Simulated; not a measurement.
**NbPbSe3: one candidate structure**

Where does NbPbSe3 go from the start given, cubic perovskite type (Pm-3m, No. 221)?

Program: an electronic-structure code. Level of theory: DFT PBE, scalar-relativistic, plane waves, PAW. These are calculated values, not measurements.

1 further run of the same task is left out (set aside as unsound or not needed).

## Step 1: The starting structure

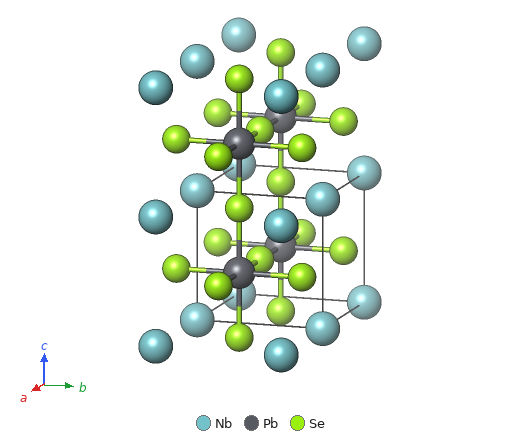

Start, viewed slightly off an axis; niobium teal, lead dark grey, selenium green. 2×1×2 cells are drawn. Atoms on the faces are drawn again on the opposite ones.

As a file:

```cif
data_structure
_symmetry_space_group_name_H-M 'P 1'
_symmetry_Int_Tables_number 1
_cell_length_a 4.9128
_cell_length_b 4.9128
_cell_length_c 4.9128
_cell_angle_alpha 90.000
_cell_angle_beta 90.000
_cell_angle_gamma 90.000
_cell_volume 118.57
loop_
_atom_site_label
_atom_site_type_symbol
_atom_site_fract_x
_atom_site_fract_y
_atom_site_fract_z
_atom_site_occupancy
Nb1 Nb 0.00000 0.00000 0.00000 1
Pb1 Pb 0.50000 0.50000 0.50000 1
Se1 Se 0.00000 0.50000 0.50000 1
Se2 Se 0.50000 0.00000 0.50000 1
Se3 Se 0.50000 0.50000 0.00000 1
```

## Step 2: A first look at the start

Contents of input.yaml:

```yaml
crystal:
  lattice:
    - [4.9127748111, 0.0, 0.0]
    - [0.0, 4.9127748111, 0.0]
    - [0.0, 0.0, 4.9127748111]
  atoms:
    - { symbol: Nb, position: [0.0, 0.0, 0.0] }
    - { symbol: Pb, position: [0.5, 0.5, 0.5] }
    - { symbol: Se, position: [0.0, 0.5, 0.5] }
    - { symbol: Se, position: [0.5, 0.0, 0.5] }
    - { symbol: Se, position: [0.5, 0.5, 0.0] }
basis:
  ecutwfc: 420
kpoints:
  mp_grid: { grid: [4, 4, 4] }
hamiltonian:
  xc: pbe
scf:
  occupations: { method: gaussian, width: 0.1 }
  lower_state_search: "off"
output:
  forces: true
  stress: true
  eigenvalues: true
```

On the command line:

```bash
dft run input.yaml --threads 1 --pin off --max-ram 2560MiB --backend cpu --events-out ev --progress --plain --runs-dir out
```

Log, cut to the lines that bear on the results:

```text
Warning: RAYON_NUM_THREADS=1 ignored (pool sized by the plan → 1); use --threads N
[...]
Pseudopotentials: kind: paw
Pseudopotential: Nb, paw, valence charge 13, recommended cutoff 420 eV (normal), Nb.paw
Pseudopotential: Pb, paw, valence charge 14, recommended cutoff 420 eV (normal), Pb.paw
Pseudopotential: Se, paw, valence charge 16, recommended cutoff 420 eV (normal), Se.paw
Functional definition: PBE
[...]
Crystal: 5 atoms, lattice volume = 118.572 Å³
Basis set: ecut = 420 eV, 2325 PW (Γ), exchange–correlation on 72×72×72 points (8 copies of the dense FFT grid, shifted against one another)
Bands: 45, of which v1, the nominal top of the filled ones, is band 38 counted from 1 (37 counted from 0)
Symmetry: 48 space group operations
Space group: Pm-3m (ITA 221), of the structure as read, at distance tolerance 4.9e-5 Å
k-points: 10 of 64
[...]
SCF iter   1: F=—  HF=-32858.962016 eV  |F-HF|=—  |Δ(HF+E_count)|=         —  Δρ=4.50e-3  dr2=3.74e-2  ethr=1.77e-3  ⟨swp⟩=7.5  Hψ=1831  notcnv=0
[...]
SCF iter   7: F=-32858.956419 eV  HF=-32858.956419 eV  |F-HF|=1.44e-8  |Δ(HF+E_count)|=   8.09e-7  Δρ=6.75e-6  dr2=7.39e-8  ethr=1.33e-10  ⟨swp⟩=9.6  Hψ=2357  notcnv=0
[...]
SCF converged after 7 iterations
Free energy (F): -32858.956419 eV
[...]
E sigma→0 (E₀):  -32858.937526 eV
Entropy (-TS):   -0.037786 eV (-7.557 meV/atom)
Fermi energy:    11.156756 eV
[...]
--- Forces (eV/Å), atoms counted from 1 ---
  atom   1  Nb    -0.00000000     0.00000000    -0.00000000
  atom   2  Pb     0.00000000    -0.00000000    -0.00000000
  atom   3  Se     0.00000000    -0.00000000    -0.00000000
  atom   4  Se     0.00000000    -0.00000000    -0.00000000
  atom   5  Se     0.00000000     0.00000000     0.00000000
[...]
--- Stress (GPa, compression-positive) ---
       17.637935       0.000000      -0.000000
        0.000000      17.637935       0.000000
       -0.000000       0.000000      17.637935
  P = ⅓ Tr σ = 17.6379 GPa (176.379 kbar)
--- Band table (eV; the first three rows and the last of 10) ---
[...]
```

Wall time 3.8 s (1 thread of Arm Neoverse V1, shared host); peak memory 0.39 GiB.

From the probe: pressure 17.6 GPa, largest force 0.00 eV/Å, gap on this mesh none (metal). Stress or forces are large, so a loose relaxation on a coarse mesh comes first.

## Step 3: Rough relaxation on the coarse mesh

Contents of input.yaml:

```yaml
crystal:
  lattice:
    - [4.9127748111, 0.0, 0.0]
    - [0.0, 4.9127748111, 0.0]
    - [0.0, 0.0, 4.9127748111]
  atoms:
    - { symbol: Nb, position: [0.0, 0.0, 0.0], spin: 2.69 }
    - { symbol: Pb, position: [0.5, 0.5, 0.5] }
    - { symbol: Se, position: [0.0, 0.5, 0.5], spin: -0.17 }
    - { symbol: Se, position: [0.5, 0.0, 0.5], spin: -0.17 }
    - { symbol: Se, position: [0.5, 0.5, 0.0], spin: -0.17 }
basis:
  ecutwfc: 420
kpoints:
  mp_grid: { grid: [4, 4, 4] }
hamiltonian:
  xc: pbe
scf:
  occupations: { method: gaussian, width: 0.1 }
  lower_state_search: "off"
output:
  forces: true
  stress: true
  eigenvalues: true
  populations: true
magnetization:
  spin_polarized: true
relax:
  adjacent_minimum: "off"
  f_tol: 0.04
  max_steps: 70
  cell: { stress_tol: 0.4 }
```

On the command line:

```bash
dft run input.yaml --threads 1 --pin off --max-ram 2560MiB --backend cpu --events-out ev --progress --plain --runs-dir out
```

Log:

```text
Warning: RAYON_NUM_THREADS=1 ignored (pool sized by the plan → 1); use --threads N
Engine: dft, aarch64-unknown-linux-gnu
Pseudopotentials: kind: paw
Pseudopotential: Nb, paw, valence charge 13, recommended cutoff 420 eV (normal), Nb.paw
Pseudopotential: Pb, paw, valence charge 14, recommended cutoff 420 eV (normal), Pb.paw
Pseudopotential: Se, paw, valence charge 16, recommended cutoff 420 eV (normal), Se.paw
Functional definition: PBE
  parameter kappa = 0.804
  parameter beta = 0.06672455060314922
  exchange = pbe_x(kappa = kappa, mu = beta*pi^2/3)
  correlation = pbe_c(beta = beta)
Crystal: 5 atoms, lattice volume = 118.572 Å³
Basis set: ecut = 420 eV, 2325 PW (Γ), exchange–correlation on 72×72×72 points (8 copies of the dense FFT grid, shifted against one another)
Bands: 47, of which v1, the nominal top of the filled ones, is band 38 counted from 1 (37 counted from 0)
Symmetry: 48 space group operations
Space group: Pm-3m (ITA 221), of the structure as read, at distance tolerance 4.9e-5 Å
Magnetic group: BNS 221.92 (UNI 1594), of the structure as read, at distance tolerance 4.9e-5 Å
k-points: 10 of 64
Non-local potential: Nb, projectors of the file, l = 0: 3, l = 1: 2, l = 2: 2, l = 3: 1
Non-local potential: Pb, projectors of the file, l = 0: 2, l = 1: 2, l = 2: 2, l = 3: 2
Non-local potential: Se, projectors of the file, l = 0: 2, l = 1: 2, l = 2: 3, l = 3: 1
PAW form: soft (Blöchl's): semilocal exchange-correlation on the pseudo side does not see the compensation charge
PAW one-centre angular grid: Nb, 590 points (default); XC on 64 Gauss nodes
PAW one-centre angular grid: Pb, 590 points (default); XC on 64 Gauss nodes
PAW one-centre angular grid: Se, 590 points (default); XC on 64 Gauss nodes
Initial density: superposition of atomic densities (chi_scale 0.1, normalization cell, long waves kept (reshape's long-wave potential 0.00 eV rms))
Starting moments: Σ|m| = 3.2 μB on 4 of 5 sites
Initial wavefunctions: pseudopotential atomic-orbital guess
Functional: x = pbe(κ = 0.804, μ = 0.2195149727645171), c = pbe(β = 0.06672455060314922)
iter 1 solved again at ethr=2.22e-3 eV; its pass at ethr=3.10e-3 eV (dr2=1.66e0 eV) is discarded
SCF iter   1: F=—  HF=-32859.597527 eV  |F-HF|=—  |Δ(HF+E_count)|=         —  Δρ=3.47e-2 (↑2.08e-2 ↓3.47e-2)  dr2=1.67e0  dr2_m=6.54e-1  M=2.389 μB ∫|m|=3.228 μB  β_m=0.30  ethr=2.22e-3  ⟨swp⟩=1.3  Hψ=4981  notcnv=0
preconditioner: auto → Kerker (q_TF=auto, 2.528 Å⁻¹)  [metal: Δε(μ)=0.032 eV  Ē_g=11.370 eV  σ=0.100 eV  W_gap=0.17  n_scr=26 (ndim 8)  ℏωp=20.7 eV  f_vac=0.000  D(μ)=5.13/eV (n_scr^D=32)]
spin=Collinear: Kerker preconditioning applied to the charge; magnetization (m = ρ↑ − ρ↓) channel mixes plain (no charge-response kernel on spin).
SCF iter   2: F=—  HF=-32859.564883 eV  |F-HF|=—  |Δ(HF+E_count)|=   3.26e-2  Δρ=2.53e-2 (↑1.86e-2 ↓2.53e-2)  dr2=7.46e-1  dr2_m=3.99e-1  M=2.192 μB ∫|m|=3.141 μB  β_m=0.30  ethr=2.22e-3  ⟨swp⟩=2.5  Hψ=1145  notcnv=0
SCF iter   3: F=—  HF=-32859.515328 eV  |F-HF|=—  |Δ(HF+E_count)|=   4.96e-2  Δρ=1.72e-2 (↑1.31e-2 ↓1.72e-2)  dr2=2.93e-1  dr2_m=2.04e-1  M=2.189 μB ∫|m|=3.248 μB  β_m=0.30  ethr=9.94e-4  ⟨swp⟩=3.0  Hψ=1276  notcnv=0  defer=21
SCF iter   4: F=—  HF=-32859.505614 eV  |F-HF|=—  |Δ(HF+E_count)|=   9.71e-3  Δρ=1.07e-2 (↑1.07e-2 ↓9.80e-3)  dr2=3.86e-2  dr2_m=1.07e-1  M=2.206 μB ∫|m|=3.299 μB  β_m=1.00  ethr=3.91e-4  ⟨swp⟩=2.8  Hψ=1545  notcnv=0  defer=45
SCF iter   5: F=—  HF=-32859.569761 eV  |F-HF|=—  |Δ(HF+E_count)|=   6.41e-2  Δρ=1.83e-3 (↑1.83e-3 ↓1.41e-3)  dr2=5.97e-3  dr2_m=2.18e-3  M=2.179 μB ∫|m|=3.459 μB  β_m=1.00  ethr=5.14e-5  ⟨swp⟩=2.5  Hψ=1899  notcnv=0  defer=47
SCF iter   6: F=—  HF=-32859.572014 eV  |F-HF|=—  |Δ(HF+E_count)|=   2.25e-3  Δρ=1.07e-3 (↑1.07e-3 ↓8.23e-4)  dr2=2.97e-3  dr2_m=4.31e-4  M=2.178 μB ∫|m|=3.544 μB  β_m=1.00  ethr=7.96e-6  ⟨swp⟩=2.2  Hψ=1470  notcnv=0  defer=47
SCF iter   7: F=—  HF=-32859.571723 eV  |F-HF|=—  |Δ(HF+E_count)|=   2.91e-4  Δρ=4.27e-4 (↑4.27e-4 ↓3.06e-4)  dr2=6.54e-4  dr2_m=6.18e-5  M=2.176 μB ∫|m|=3.574 μB  β_m=1.00  ethr=3.96e-6  ⟨swp⟩=2.0  Hψ=1641  notcnv=0  defer=47
SCF iter   8: F=—  HF=-32859.571320 eV  |F-HF|=—  |Δ(HF+E_count)|=   4.03e-4  Δρ=1.67e-4 (↑1.67e-4 ↓1.55e-4)  dr2=6.43e-5  dr2_m=6.10e-6  M=2.174 μB ∫|m|=3.578 μB  β_m=0.30  ethr=8.73e-7  ⟨swp⟩=2.5  Hψ=1477  notcnv=0  defer=47
Mixer restart at iter 8: flushing history
spin-set hold released at iteration 8 (site moments contracting): the magnetisation degrees of freedom join the quasi-Newton model from the next iteration; the mixer history was flushed
SCF iter   9: F=—  HF=-32859.571143 eV  |F-HF|=—  |Δ(HF+E_count)|=   1.76e-4  Δρ=1.44e-4 (↑1.44e-4 ↓1.20e-4)  dr2=5.08e-5  dr2_m=4.57e-6  M=2.173 μB ∫|m|=3.577 μB  β_m=0.65  ethr=8.57e-8  ⟨swp⟩=2.1  Hψ=1662  notcnv=0  defer=47
SCF iter  10: F=—  HF=-32859.571062 eV  |F-HF|=—  |Δ(HF+E_count)|=   8.15e-5  Δρ=1.03e-4 (↑1.03e-4 ↓4.25e-5)  dr2=6.42e-5  dr2_m=1.86e-6  M=2.174 μB ∫|m|=3.579 μB  β_m=0.57  ethr=6.78e-8  ⟨swp⟩=2.1  Hψ=1645  notcnv=0  defer=47
SCF iter  11: F=—  HF=-32859.571047 eV  |F-HF|=—  |Δ(HF+E_count)|=   1.53e-5  Δρ=3.77e-5 (↑3.77e-5 ↓2.64e-5)  dr2=6.79e-6  dr2_m=2.32e-7  M=2.173 μB ∫|m|=3.577 μB  β_m=0.79  ethr=6.78e-8  ⟨swp⟩=2.8  Hψ=1655  notcnv=0  defer=47
SCF iter  12: F=—  HF=-32859.571049 eV  |F-HF|=—  |Δ(HF+E_count)|=   2.61e-6  Δρ=1.51e-5 (↑1.51e-5 ↓1.35e-5)  dr2=2.13e-6  dr2_m=1.29e-8  M=2.173 μB ∫|m|=3.577 μB  β_m=0.89  ethr=9.06e-9  ⟨swp⟩=2.0  Hψ=1062  notcnv=0  defer=47
SCF iter  13: F=—  HF=-32859.571050 eV  |F-HF|=—  |Δ(HF+E_count)|=   6.25e-7  Δρ=4.45e-6 (↑4.45e-6 ↓4.37e-6)  dr2=1.45e-7  dr2_m=4.99e-9  M=2.173 μB ∫|m|=3.577 μB  β_m=0.95  ethr=2.84e-9  ⟨swp⟩=3.0  Hψ=1683  notcnv=0  defer=47
iter 14 did not close the SCF: its close was put off until two iterations running show no level that it waits for move by more than its bar (scf_convergence_deferred on its scf_iter line)
SCF iter  14: F=-32859.571050 eV  HF=-32859.571050 eV  |F-HF|=4.95e-9  |Δ(HF+E_count)|=   2.39e-8  Δρ=2.13e-6 (↑2.13e-6 ↓1.25e-6)  dr2=1.12e-8  dr2_m=1.29e-9  M=2.173 μB ∫|m|=3.577 μB  β_m=0.97  ethr=1.33e-10  ⟨swp⟩=11.9  Hψ=4277  notcnv=0
iter 15 did not close the SCF: its close was put off until two iterations running show no level that it waits for move by more than its bar (scf_convergence_deferred on its scf_iter line)
SCF iter  15: F=-32859.571050 eV  HF=-32859.571050 eV  |F-HF|=4.00e-10  |Δ(HF+E_count)|=   1.10e-9  Δρ=9.15e-7 (↑9.15e-7 ↓4.18e-7)  dr2=1.02e-9  dr2_m=1.76e-10  M=2.173 μB ∫|m|=3.577 μB  β_m=0.98  ethr=1.49e-11  ⟨swp⟩=2.0  Hψ=3255  notcnv=0
SCF iter  16: F=-32859.571050 eV  HF=-32859.571050 eV  |F-HF|=1.46e-11  |Δ(HF+E_count)|=  7.06e-10  Δρ=1.63e-7 (↑1.63e-7 ↓1.11e-7)  dr2=5.51e-11  dr2_m=5.50e-12  M=2.173 μB ∫|m|=3.577 μB  ethr=1.36e-12  ⟨swp⟩=1.4  Hψ=2705  notcnv=0
SCF 1 converged in 16 iterations: F = -32859.571050 eV  dr2 = 5.51e-11
relax step   1: F+E_penalty+E_count = -32859.57104987 eV  Δ(F+E_penalty+E_count) = +0.000e0 eV  max|allowed force component| = 1.097e-28 eV/Å  Δτ_max = 0.0000 Å  P = +19.382 GPa  Ω = 118.572 Å³  (16 SCF iters, dr2 threshold 1.00e-7 eV, accepted)
[... 18 lines left out ...]
relax step   2: F+E_penalty+E_count = -32860.92017398 eV  Δ(F+E_penalty+E_count) = -1.349e0 eV  max|allowed force component| = 1.346e-28 eV/Å  Δτ_max = 0.0000 Å  P = +5.993 GPa  Ω = 136.772 Å³  energy of the carried Pulay correction = -1.912e-3 eV  (9 SCF iters, dr2 threshold 5.00e-7 eV, accepted)
[... 14 lines left out ...]
relax step   3: F+E_penalty+E_count = -32861.15366695 eV  Δ(F+E_penalty+E_count) = -2.335e-1 eV  max|allowed force component| = 1.415e-29 eV/Å  Δτ_max = 0.0000 Å  P = +1.733 GPa  Ω = 146.840 Å³  energy of the carried Pulay correction = -2.859e-3 eV  (8 SCF iters, dr2 threshold 5.00e-7 eV, accepted)
[... 13 lines left out ...]
relax step   4: F+E_penalty+E_count = -32861.18116481 eV  Δ(F+E_penalty+E_count) = -2.750e-2 eV  max|allowed force component| = 8.057e-29 eV/Å  Δτ_max = 0.0000 Å  P = +0.265 GPa  Ω = 151.405 Å³  energy of the carried Pulay correction = -3.265e-3 eV  (7 SCF iters, dr2 threshold 5.00e-7 eV, accepted)
[... 15 lines left out ...]
relax step   5: F+E_penalty+E_count = -32861.18461269 eV  Δ(F+E_penalty+E_count) = -3.448e-3 eV  max|allowed force component| = 8.207e-29 eV/Å  Δτ_max = 0.0000 Å  P = +0.297 GPa  Ω = 151.405 Å³  stress off target by 2.97e-1 GPa  SCF on the basis re-selected at this cell (its energy is not comparable with the rows above)  (10 SCF iters)
basis re-selected at this cell: Δ(F+E_penalty+E_count) = -3.448e-3 eV, ΔP = +0.031 GPa vs the last step (what re-selecting the basis moved, of the pressure what is left beyond the Pulay correction that the steps carried, after the strain that the cell walked since its last selection, with what the two solves' SCF thresholds leave and, on support functions, any second-order correction that the steps lacked; it is no measure of the basis error at this ecutwfc). This SCF's stress stands 2.97e-1 GPa from its target on what of the cell is left free (relax.cell.stress_tol is 4.00e-1 GPa) and its largest allowed force component is 8.21e-29 eV/Å (relax.f_tol is 4.00e-2 eV/Å): within both
SCF converged after 10 iterations
Magnetization: 2.1628 μB (38.5814 up, 36.4186 down)
Absolute magnetization: 4.2590 μB (∫|ρ↑−ρ↓|, with the PAW one-centre terms)
Spin contamination: 0.6175 ħ² per cell (⟨S²⟩ above its minimum at these occupations)
Per-site moments (μB) at R_I (Å): [(2.84322929869257, 1.5546147634396141), (0.005894262479506165, 1.0992786413608715), (-0.2494121500509656, 1.0992786413608715), (-0.2494121500509657, 1.0992786413608715), (-0.24941215005096518, 1.0992786413608715)]
Free energy (F): -32861.184613 eV
Harris-Foulkes:  -32861.184613 eV  (|F-HF|=2.47e-9)
Internal energy: -32861.162557 eV  (E = F + TS)
E sigma→0 (E₀):  -32861.173585 eV
Entropy (-TS):   -0.022056 eV (-4.411 meV/atom)
Fermi energy:    7.315068 eV
--- Per-component energies (eV) ---
  E_band       = -1461.152457
  E_kinetic    = 1030.983114
  E_local      = -10362.659085  (includes V_loc(G=0)·N_el)
  E_nonlocal   = -1309.777735
  E_hartree    = 4801.732356
  E_xc         = -701.179169
  E_vxc        = -629.807460  (∫ρ·V_xc dr)
  E_paw        = -19218.509565  (= ΣΔE_a)
  E_vpaw       = 206.643793  (= ΣTr[D̂ρ^β])
  E_aug_tail   = -0.001820  (compensation charges beyond the density's cutoff)
  E_ewald      = -7101.750652
  E_smearing   = -0.022056  (= −TS)
  E_closure    = 0.000000  (closes the sum)
  Σ components = -32861.184613   (vs F -32861.184613, Δ=0.00e0)
--- Forces (eV/Å), atoms counted from 1 ---
  atom   1  Nb     0.00000000     0.00000000    -0.00000000
  atom   2  Pb     0.00000000    -0.00000000    -0.00000000
  atom   3  Se     0.00000000     0.00000000     0.00000000
  atom   4  Se     0.00000000    -0.00000000     0.00000000
  atom   5  Se     0.00000000    -0.00000000     0.00000000
  max |Σ_I F_I| component: 9.45e-29 eV/Å
--- Stress (GPa, compression-positive) ---
        0.296571       0.000000       0.000000
        0.000000       0.296571       0.000000
        0.000000       0.000000       0.296571
  P = ⅓ Tr σ = 0.2966 GPa (2.966 kbar)
--- Band table (eV; the first three rows and the last of 20) ---
  k-point 0 ↑: bands = ["-48.9752", "-39.9266", "-39.9261", "-39.9261", "-39.8896", "-39.8896", "-39.8896", "-39.8885", "-39.8885", "-39.8885", "-39.7984", "-39.7984", "-39.7983", "-39.7983", "-39.7983", "-39.7979", "-25.1013", "-25.1013", "-25.1013", "-9.7310", "-9.7310", "-9.3859", "-9.3859", "-9.3859", "-6.4591", "-3.9377", "-3.9377", "1.9068", "2.5852", "2.5852", "2.5852", "6.4565", "6.4565", "6.4565", "6.4625", "6.4625", "6.4625", "6.6433", "6.6433", "6.8621", "6.8621", "6.8621", "7.1814", "13.7144", "13.7144", "13.7144", "13.8276"]
[... 3 lines left out ...]
--- Relaxed structure (4 steps of the walk, 4 accepted, 1 SCFs on fresh bases) ---
  F+E_penalty+E_count = -32861.18461269 eV   max|allowed force component| = 8.207e-29 eV/Å   (the final SCF, on the basis selected at the relaxed cell)
  cell:  # Å, volume = 151.4054 Å³
    - [5.329835836901196, 2.8246972517679455e-33, -8.9876730738071e-34]
    - [1.79753461476142e-33, 5.329835836901196, 0.0]
    - [-8.9876730738071e-34, 0.0, 5.329835836901196]
  atoms:
    - { symbol: Nb, position: [-2.2459758677891306e-37, 8.779723822221423e-37, -1.8376166149297068e-37] }
    - { symbol: Pb, position: [0.49999999999999994, 0.49999999999999994, 0.49999999999999994] }
    - { symbol: Se, position: [6.513329998333399e-36, 0.49999999999999994, 0.49999999999999994] }
    - { symbol: Se, position: [0.49999999999999994, -2.3889015983930646e-36, 0.49999999999999994] }
    - { symbol: Se, position: [0.49999999999999994, 0.49999999999999994, -1.8376166144542837e-37] }
--- Löwdin populations: 5 sites ---
  site symbol       q [e]    m [muB]
     0     Nb     12.2769     3.2507
     1     Pb     13.4748     0.0226
     2     Se     16.3302    -0.3829
     3     Se     16.3302    -0.3829
     4     Se     16.3302    -0.3829
  spilling = 0.003435 (of n_electrons = 75.000000)
```

Wall time 52 s (1 thread of Arm Neoverse V1, shared host); peak memory 0.49 GiB.

Step by step:

```csv
step,energy from step 1 (eV/cell),largest force component (eV/Å),pressure (GPa),volume (Å³)
1,0.0000,0.0000,19.38,118.57
2,-1.3491,0.0000,5.99,136.77
3,-1.5826,0.0000,1.73,146.84
4,-1.6101,0.0000,0.27,151.41
5,-1.6136,0.0000,0.30,151.41
```

Step 1 is the start. Step 5 repeats the geometry before it on a plane-wave basis chosen anew for that cell, so its energy need not be comparable with the rows above.

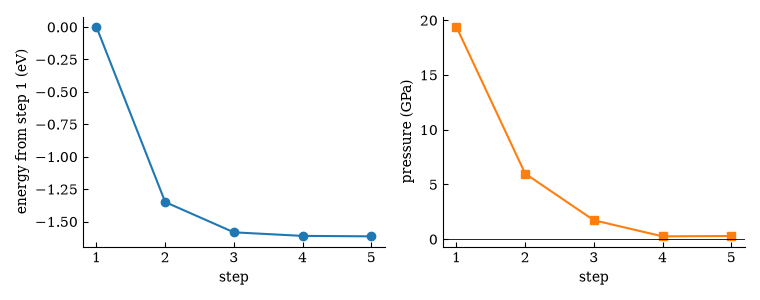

Energy and pressure along the relaxation.

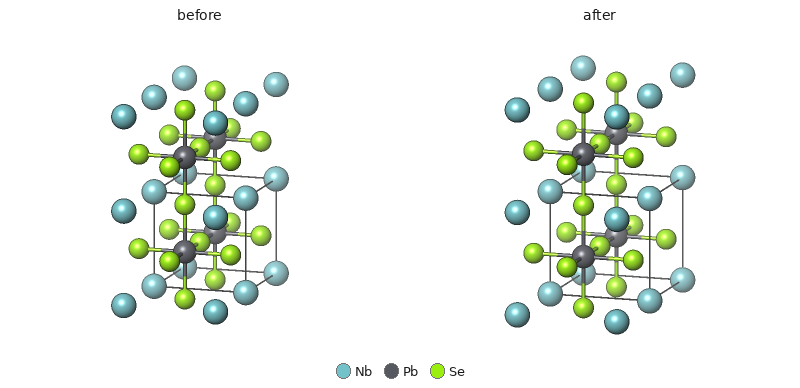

The structure before (left) and after (right) the relaxation, drawn at the same scale.

|  | before | after | change |
| --- | --- | --- | --- |
| a (Å) | 4.913 | 5.330 | +8.5 % |
| b (Å) | 4.913 | 5.330 | +8.5 % |
| c (Å) | 4.913 | 5.330 | +8.5 % |
| volume (Å³/atom) | 23.71 | 30.28 | +27.7 % |
| shortest distance (Å) | 2.456 | 2.665 | +8.5 % |
| space group (0.01 Å) | Pm-3m | Pm-3m | same |

Forces and stress were held to the start's 48 operations: a distortion of lower symmetry was not tested.

Per atom:

| atom | moment in the atom's sphere (μB) | Löwdin electrons |
| --- | --- | --- |
| Nb1 | 2.84 | 12.28 |
| Pb2 | 0.01 | 13.47 |
| Se3 | -0.25 | 16.33 |
| Se4 | -0.25 | 16.33 |
| Se5 | -0.25 | 16.33 |

The Löwdin counts miss 0.26 of the 75 electrons, which the atomic orbitals do not span, so they are no charges.

[end of part 1 of 2]
